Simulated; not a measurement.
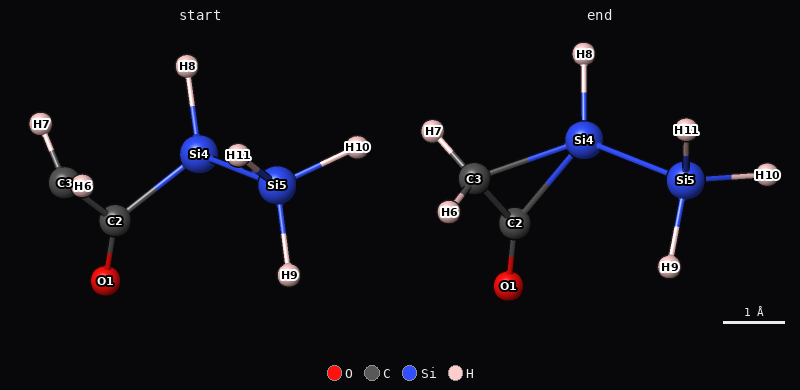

The structure of C2H6OSi2 (coarse preliminary run) before (left) and after (right) a relaxation, at one scale.

The picture is a ball-and-stick view, seen from a free direction.

The start comes from a force field.

Computed with an electronic-structure code, RKS PBE-D4/def2-SVP. Settings: force threshold 0.03 eV/Å; at most 200 steps.

**Describe what moved and what it gained.**

The energy falls by 36.4 kcal/mol in 17 accepted moves (18 points after the start). Largest force component: 3.9 eV/Å at the start, 0.021 eV/Å at the end. The line search rejected the trial step at point 13 of the run, counted from 0. The largest move after the best rigid fit is that of H11, 0.91 Å. By element the largest moves are H 0.91 Å, Si 0.56 Å, C 0.21 Å, O 0.19 Å. Near-neighbour distances that change, for instance: C3–Si4 2.419 → 1.955 Å, C2–Si4 1.774 → 1.947 Å, C2–C3 1.399 → 1.483 Å, Si4–Si5 2.258 → 2.336 Å. Bond angles that change, for instance: C3–C2–Si4 98.7° → 68.0°, O1–C2–Si4 130.7° → 148.8°, O1–C2–C3 130.6° → 139.5°. The run took about 80 core-seconds on a shared host.

Hardware: 4 threads of Arm Neoverse V2. The machine was shared, and the program was a development build.
